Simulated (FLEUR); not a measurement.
# GaFe₁₅: which moments are parallel?

GaFe₁₅ in the cubic space group Pm3̄m. Collinear spins, PBE in FLEUR. Arrows show the moments; their direction in space is only a way to draw them. Other atoms are drawn small. Thin lines mark a cell that repeats in the calculation.

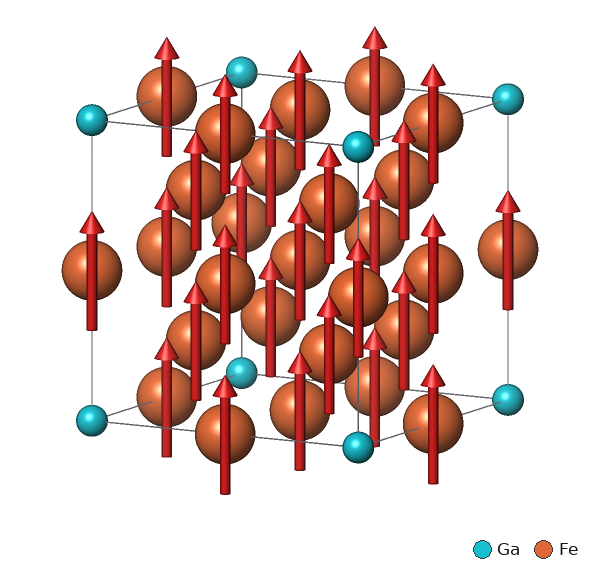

The Fe atoms carry 2.38 to 2.51 μB each, as FLEUR attributes them to the atoms. Weaker moments, up to 0.11 μB on Ga, have no arrow. All Fe moments point the same way: the order is ferromagnetic. Whether this order is the lowest in energy takes runs of other orders to tell.

Measured cost: 8.3 min on 4 MPI ranks of Arm Neoverse V1, shared host (FLEUR, SCF, PBE, LAPW, spin-polarised, GaFe15, 16 atoms, k-mesh 7×7×7).
